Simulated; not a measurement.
# Re/AlN/Al: current against voltage, part 5 of 5

Aim: the current through Re/AlN/Al at finite bias, with the potential solved under that bias. The lower electrode is Re hcp(0001), the upper one Al fcc(111); the barrier is AlN rock salt(111) (Al and Al faces). In the first transport cell, after relaxation, the nearest pair of electrode and barrier is Re–Al at 2.73 Å, at a slant, at the lower face and Al–Al at 2.78 Å, at a slant, at the upper one. All share a net of side 2.77 Å, which strains the lower electrode by +0.0 %, the upper one by -3.0 % and the barrier by -3.8 %, against typed lattice constants near PBE's. The first steps treat the bulk electrodes alone.

PBE DFT, plane waves, PAW files (the session's first sound run).

So far, transmission at the Fermi level (a spin, zone mean): step 6 (T(E) of the junction) 0.0115.

## Step 7: A check of the settings: output.current_voltage.kmesh = [36, 36]

This step: PBE DFT, plane waves, PAW files; current against voltage, self-consistent between two reservoirs; changed: output.current_voltage.kmesh = [36, 36].

System of this step: Re/AlN/Al. The cell holds 28 atoms: 11 Re, 14 Al and 3 N. Its edges and angles: a = 2.770 Å, b = 2.770 Å, c = 69.542 Å, α = 90.0°, β = 90.0°, γ = 120.0°. Regions: left electrode, 11 atoms (11 Re); barrier, 7 atoms (4 Al and 3 N); right electrode, 10 atoms (10 Al). Vacuum lies along c.

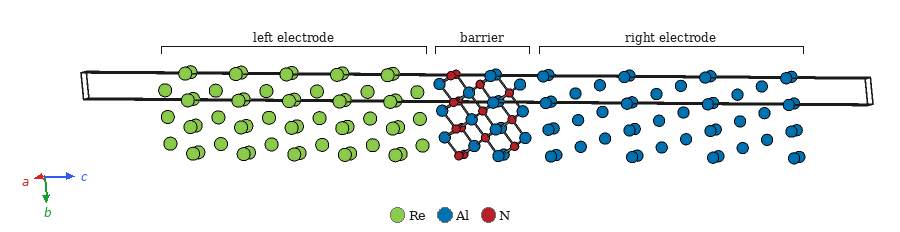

The cell of this step (rhenium green, aluminium blue, nitrogen red). 1×3×1 cells are drawn. Some periodic images of atoms are drawn too.

It is meant to test whether the mesh across the current is converged. Where the input is shown as a difference, that is against the step before, not the twin.

Input file input.yaml:

```yaml
crystal:
  lattice:
    - [2.77, 0.0, 0.0]
    - [-1.385, 2.3988903685, 0.0]
    - [0.0, 0.0, 69.5419790797]
  atoms:
    - { symbol: Re, position: [0.33333333, 0.66666667, 0.1006586251] }
    - { symbol: Re, position: [0.0, 0.0, 0.1329200485] }
    - { symbol: Re, position: [0.33333333, 0.66666667, 0.1651814718] }
    - { symbol: Re, position: [0.0, 0.0, 0.1974428952] }
    - { symbol: Re, position: [0.33333333, 0.66666667, 0.2297043186] }
    - { symbol: Re, position: [0.0, 0.0, 0.2619657419] }
    - { symbol: Re, position: [0.33333333, 0.66666667, 0.2942271653] }
    - { symbol: Re, position: [0.0, 0.0, 0.3264885887] }
    - { symbol: Re, position: [0.33333333, 0.66666667, 0.3587500121] }
    - { symbol: Re, position: [0.0, 0.0, 0.3910114354] }
    - { symbol: Re, position: [0.33333333, 0.66666667, 0.4221889692] }
    - { symbol: Al, position: [0.66666667, 0.33333333, 0.4539466993] }
    - { symbol: "N", position: [0.0, 0.0, 0.4717537244] }
    - { symbol: Al, position: [0.33333333, 0.66666667, 0.4882519806] }
    - { symbol: "N", position: [0.66666667, 0.33333333, 0.5057317264] }
    - { symbol: Al, position: [0.0, 0.0, 0.522306615] }
    - { symbol: "N", position: [0.33333333, 0.66666667, 0.5396675606] }
    - { symbol: Al, position: [0.66666667, 0.33333333, 0.5566474829] }
    - { symbol: Al, position: [0.0, 0.0, 0.5894108685] }
    - { symbol: Al, position: [0.33333333, 0.66666667, 0.6239679478] }
    - { symbol: Al, position: [0.66666667, 0.33333333, 0.6583896262] }
    - { symbol: Al, position: [0.0, 0.0, 0.6928113046] }
    - { symbol: Al, position: [0.33333333, 0.66666667, 0.727232983] }
    - { symbol: Al, position: [0.66666667, 0.33333333, 0.7616546614] }
    - { symbol: Al, position: [0.0, 0.0, 0.7960763398] }
    - { symbol: Al, position: [0.33333333, 0.66666667, 0.8304980181] }
    - { symbol: Al, position: [0.66666667, 0.33333333, 0.8649196965] }
    - { symbol: Al, position: [0.0, 0.0, 0.8993413749] }
kpoints:
  mp_grid: { grid: [12, 12, 1] }
scf:
  occupations: { method: fermi_dirac, width: 0.1 }
  max_iter: 150
hamiltonian:
  xc: pbe
output:
  current_voltage:
    bias: [0.8, 1.0, -0.8, -1.0]
    kmesh: [36, 36]
    leads: [[4, 6], [23, 24]]
    electrode_ends: [10, 18]
  write_potential: true
  write_density: true
  volumetric_format: npy
```

Started as:

```bash
$ dft run input.yaml --threads 4 --pin off --max-ram 16384MiB --backend cpu --events-out ev --progress --plain --runs-dir out
```

Numbers of over 12 decimals in the logs are rounded to 6 here.

Log:

```text
[...]
Crystal: 28 atoms, lattice volume = 462.101 Å³
Basis set: ecut = 420 eV, 9077 PW (Γ)
Bands: 139, of which v1, the nominal top of the filled ones, is band 111 counted from 1 (110 counted from 0)
Symmetry: 6 space group operations
[...]
k-points: 19 of 144 (time reversal used)
[...]
SCF iter   1: F=—  HF=-128230.984156 eV  |F-HF|=—  |Δ(HF+E_count)|=         —  Δρ=1.28e-2  dr2=1.49e2  ethr=1.77e-3  ⟨swp⟩=8.2  Hψ=12354  notcnv=0  defer=15
[...]
SCF iter   8: F=-128230.585674 eV  HF=-128230.585674 eV  |F-HF|=3.62e-8  |Δ(HF+E_count)|=   7.69e-8  Δρ=3.42e-6  dr2=8.64e-8  ethr=4.50e-11  ⟨swp⟩=16.1  Hψ=9776  notcnv=0
SCF 1 converged in 8 iterations: F = -128230.585674 eV  dr2 = 8.64e-8
[...]
bias +0 V, iteration  1: dr2 7.01e-1 eV, mean Fermi level 12.1902 eV
bias +0 V, iteration  2: dr2 3.71e-3 eV, mean Fermi level 12.1854 eV
bias +0 V, iteration  3: dr2 2.55e-4 eV, mean Fermi level 12.1860 eV
bias +0 V, iteration  4: dr2 4.62e-5 eV, mean Fermi level 12.1860 eV
bias +0 V, iteration  5: dr2 2.73e-6 eV, mean Fermi level 12.1861 eV
bias +0 V, iteration  6: dr2 3.48e-7 eV, mean Fermi level 12.1861 eV
bias +0 V, iteration  7: dr2 2.21e-8 eV, mean Fermi level 12.1861 eV
bias +0.8 V, iteration  1: dr2 6.39e2 eV, mean Fermi level 12.0538 eV
bias +0.8 V, iteration  2: dr2 5.54e1 eV, mean Fermi level 12.1350 eV
bias +0.8 V, iteration  3: dr2 1.17e0 eV, mean Fermi level 12.1756 eV
bias +0.8 V, iteration  4: dr2 1.89e-2 eV, mean Fermi level 12.1820 eV
bias +0.8 V, iteration  5: dr2 1.04e-3 eV, mean Fermi level 12.1834 eV
bias +0.8 V, iteration  6: dr2 3.36e-4 eV, mean Fermi level 12.1835 eV
bias +0.8 V, iteration  7: dr2 2.31e-5 eV, mean Fermi level 12.1834 eV
bias +0.8 V, iteration  8: dr2 2.96e-7 eV, mean Fermi level 12.1834 eV
bias +0.8 V, iteration  9: dr2 9.63e-8 eV, mean Fermi level 12.1834 eV
bias +1 V, iteration  1: dr2 2.11e-3 eV, mean Fermi level 12.1831 eV
bias +1 V, iteration  2: dr2 5.66e-4 eV, mean Fermi level 12.1833 eV
bias +1 V, iteration  3: dr2 1.47e-5 eV, mean Fermi level 12.1835 eV
bias +1 V, iteration  4: dr2 2.04e-6 eV, mean Fermi level 12.1835 eV
bias +1 V, iteration  5: dr2 1.97e-7 eV, mean Fermi level 12.1836 eV
bias +1 V, iteration  6: dr2 2.93e-8 eV, mean Fermi level 12.1836 eV
bias -0.8 V, iteration  1: dr2 3.16e-2 eV, mean Fermi level 12.1889 eV
bias -0.8 V, iteration  2: dr2 2.21e-3 eV, mean Fermi level 12.1901 eV
bias -0.8 V, iteration  3: dr2 2.39e-4 eV, mean Fermi level 12.1910 eV
bias -0.8 V, iteration  4: dr2 2.23e-5 eV, mean Fermi level 12.1915 eV
bias -0.8 V, iteration  5: dr2 1.79e-6 eV, mean Fermi level 12.1915 eV
bias -0.8 V, iteration  6: dr2 2.41e-7 eV, mean Fermi level 12.1916 eV
bias -0.8 V, iteration  7: dr2 2.05e-8 eV, mean Fermi level 12.1916 eV
bias -1 V, iteration  1: dr2 2.93e-4 eV, mean Fermi level 12.1930 eV
bias -1 V, iteration  2: dr2 3.38e-5 eV, mean Fermi level 12.1930 eV
bias -1 V, iteration  3: dr2 2.59e-6 eV, mean Fermi level 12.1930 eV
bias -1 V, iteration  4: dr2 1.92e-7 eV, mean Fermi level 12.1930 eV
bias -1 V, iteration  5: dr2 8.21e-8 eV, mean Fermi level 12.1930 eV
transmission: 610 of 6096 steps passed
transmission: 1220 of 6096 steps passed
[...]
transmission: 6096 of 6096 steps passed
[...]
SCF converged after 8 iterations
Free energy (F): -128230.585674 eV
[...]
Internal energy: -128230.135297 eV  (E = F + TS)
E sigma→0 (E₀):  -128230.360485 eV
Entropy (-TS):   -0.450377 eV (-16.085 meV/atom)
Fermi energy:    12.186505 eV
[...]
--- Band table (eV; the first three rows and the last of 19) ---
  k-point 0: bands = [... 107 lower, 11.1542, 11.3057, 11.3057, 11.4137, 11.4137, 11.6405, 12.2597, 12.3811, ... 24 higher]
  k-point 1: bands = [... 107 lower, 11.2197, 11.3243, 11.3687, 11.5283, 11.5807, 11.6502, 11.7321, 11.9416, ... 24 higher]
  k-point 2: bands = [... 107 lower, 11.4705, 11.6460, 11.6626, 11.6850, 11.6938, 11.9157, 11.9583, 12.1693, ... 24 higher]
  k-point 18: bands = [... 107 lower, 10.8266, 11.0060, 11.1449, 11.5775, 11.9643, 12.0078, 12.0292, 12.0831, ... 24 higher]
--- Current–voltage curve ---
[...]
electrodes : end at 29.36 and 40.99 Å
  density    : 176 bands, filled at a thermal energy of 1.000e-1 eV; current at 300 K
[...]
+1     9.5306e-7           9.5546e-7            9.5049e-7       4.1342e-9     +0.985           5.41e-3           83.9   6
      -0.8    -4.2438e-7          -3.9122e-7           -4.2252e-7       1.2794e-8     -0.793          -4.43e-3           74.5   7
        -1    -4.7489e-7          -4.4599e-7           -4.7504e-7       2.8271e-9     -0.992          -5.55e-3           73.1   5
  At 0 V the conductance is 8.1797e-7 S, 1.2310e13 S/m².
```

It took 29 min on 4 threads of Arm Neoverse V2, shared host; peak memory 2.7 GiB.

Numbers from this step:

```
free energy              : -128230.5857 eV
Fermi energy             : 12.19 eV
conductance at zero bias : 1.23e13 S/m²
```

Checks by voltage:

```tsv
bias (V)	current density (ampere/m²)	current on every other mesh point (ampere)	drop across the junction (V)	electrons moved	electrons in bound states	misfit, lower lead (eV)	misfit, upper lead (eV)	iterations
-1	-7.15e12	-4.46e-7	-0.9917	-0.00555	1.61e-4	0.07315	0.03063	5
-0.8	-6.39e12	-3.91e-7	-0.7929	-0.004434	1.26e-4	0.07455	0.03051	7
0	0	0	0	0	0	0.08056	0.0302	7
0.8	1.20e13	7.77e-7	0.7884	0.004368	1.25e-4	0.08325	0.02377	9
1	1.43e13	9.55e-7	0.9854	0.005407	1.70e-4	0.08394	0.02207	6
```

Cell area 6.645 Å^2. The current through one cell by bias:

```tsv
bias (V)	current through one cell (μA)
-1.000	-0.475
-0.800	-0.424
0.000	0
0.800	0.800
1.000	0.953
```

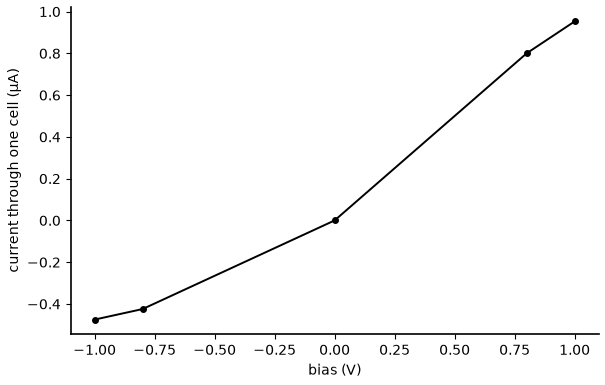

Current through one cell against bias.

Bias 0 V. The transmission and channels, zone mean by energy, zero at the mean Fermi level:

```tsv
energy (eV)	transmission	channels, left	channels, right
-0.259	0.0128	1.37	1.28
-0.233	0.0128	1.34	1.25
-0.207	0.0163	1.32	1.26
-0.181	0.0139	1.33	1.26
-0.155	0.0123	1.30	1.26
-0.129	0.0128	1.27	1.26
-0.103	0.0112	1.28	1.27
-0.078	0.0118	1.29	1.29
-0.052	0.0146	1.28	1.28
-0.026	0.0109	1.28	1.30
0.000	0.0102	1.30	1.30
0.026	0.00911	1.31	1.31
0.052	0.00913	1.31	1.32
0.078	0.00925	1.27	1.32
0.103	0.0103	1.28	1.31
0.129	0.00966	1.28	1.33
0.155	0.0118	1.31	1.33
0.181	0.00863	1.28	1.37
0.207	0.00756	1.30	1.38
0.233	0.00695	1.30	1.38
0.259	0.00719	1.31	1.40
```

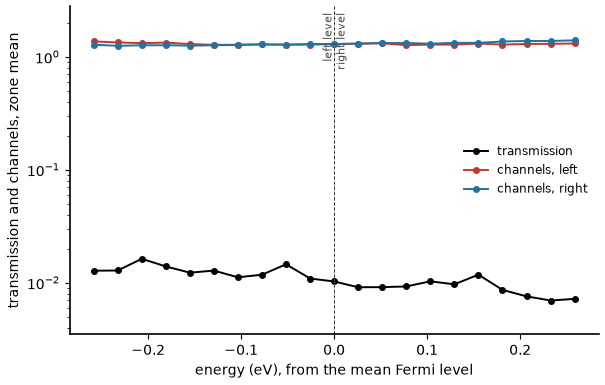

Transmission and channels, zone mean against energy.

Bias 1 V. The transmission and channels, zone mean by energy, zero at the mean Fermi level:

```tsv
energy (eV)	transmission	channels, left	channels, right
-0.724	0.0236	1.46	1.26
-0.698	0.0197	1.47	1.27
-0.595	0.0169	1.44	1.27
-0.491	0.0106	1.44	1.30
-0.388	0.00879	1.55	1.30
-0.310	0.00970	1.70	1.37
-0.207	0.00957	1.59	1.40
-0.103	0.0105	1.55	1.43
0.000	0.0146	1.47	1.43
0.026	0.0153	1.51	1.44
0.078	0.0173	1.45	1.45
0.103	0.0141	1.46	1.45
0.129	0.0281	1.41	1.45
0.207	0.0129	1.35	1.47
0.259	0.0192	1.37	1.48
0.310	0.0118	1.35	1.48
0.388	0.0133	1.28	1.49
0.491	0.0106	1.27	1.51
0.595	0.0108	1.27	1.53
0.698	0.00856	1.28	1.52
```

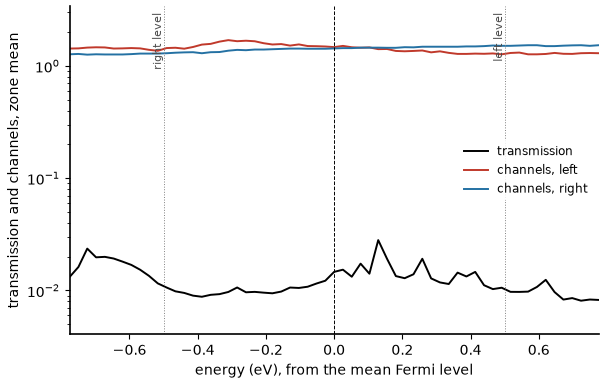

Transmission and channels, zone mean, plotted against energy.

Bias -1 V. Transmission and channels, zone mean against energy, zero at the mean Fermi level:

```tsv
energy (eV)	transmission	channels, left	channels, right
-0.750	0.0154	1.37	1.13
-0.724	0.0169	1.33	1.14
-0.698	0.0141	1.33	1.15
-0.672	0.0189	1.32	1.14
-0.595	0.0110	1.29	1.17
-0.517	0.0119	1.30	1.20
-0.491	0.0101	1.30	1.21
-0.388	0.00933	1.28	1.20
-0.336	0.0107	1.32	1.24
-0.310	0.0104	1.30	1.26
-0.233	0.00725	1.32	1.26
-0.207	0.00709	1.30	1.26
-0.103	0.00613	1.28	1.24
-0.026	0.00855	1.29	1.24
0.000	0.00547	1.27	1.24
0.103	0.00461	1.26	1.26
0.207	0.00477	1.30	1.27
0.310	0.00405	1.26	1.26
0.388	0.00352	1.22	1.27
0.491	0.00296	1.16	1.30
0.595	0.00285	1.20	1.30
0.698	0.00227	1.17	1.39
```

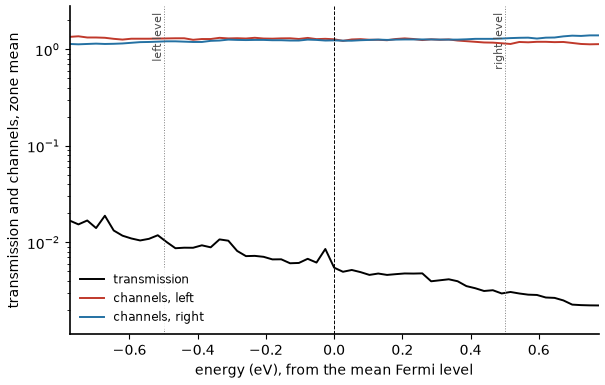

Transmission and channels, zone mean, plotted against energy.

Table of Hartree potential energy less that at 0 V, planar mean by z:

```tsv
z (Å)	0.8 V (eV)	1 V (eV)	-0.8 V (eV)	-1 V (eV)
0	-0.0125	-0.0155	-0.00359	-0.00434
10	0.398	0.498	-0.395	-0.494
20	0.395	0.494	-0.391	-0.489
30	0.384	0.477	-0.390	-0.488
40	-0.392	-0.489	0.396	0.496
50	-0.387	-0.483	0.402	0.503
60	-0.398	-0.496	0.405	0.506
```

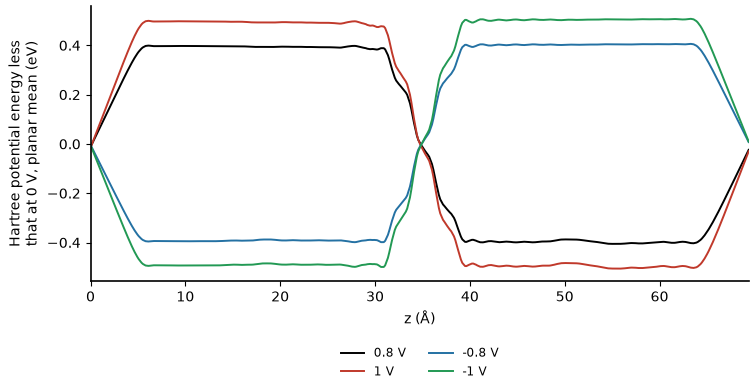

Hartree potential energy less that at 0 V, planar mean against z.

The zero-bias conductance is 1.2e13 S/m² against 1.2e13 S/m² in the twin: a change of +2 %, at 1.6 times the CPU time.

## Step 8: Outcome

```
conductance at zero bias  : 1.2e13 S/m²
current density at -1 V   : -6.9e12 A/m²
current density at -0.8 V : -6.2e12 A/m²
current density at +0.8 V : 1.2e13 A/m²
current density at +1 V   : 1.4e13 A/m²
```

**Reading.** At 1 V the junction carries 1.4e13 A/m². Against the linear law (zero-bias conductance times bias) the currents are 0.57 (-1 V), 0.64 (-0.8 V), 1.2 (+0.8 V) and 1.2 (+1 V) times as large. At the Fermi level the layers of the barrier in the wide-window run (7 planes) hold from 0.010 to 0.21 states an eV and atom. The forward current is 1.9 times the reverse one at ±0.8 V and 2.1 times the reverse one at ±1 V. On every other mesh point the current differs by up to 13 %, and the leads' misfit reaches 84 meV; ratios near 1 within such errors aren't resolved. Between 99 and 99 % of the bias drops across the junction. No spin-orbit coupling, phonons, disorder or image charges enter; the interfaces are ordered, one cell wide and lattice-matched by strain. Semilocal gaps are too small, which can bring a band edge of the barrier nearer to the Fermi level than it is.

[Logs are printed without paths, hosts, clocks, repeated set-up lines and the standing remarks that a program may print on its own settings, such as how far it seeks lower states.]

[Hosts, paths, dates, database ids (printed as entryN), source tags and the programs' standing remarks are cut or masked in the printed files.]
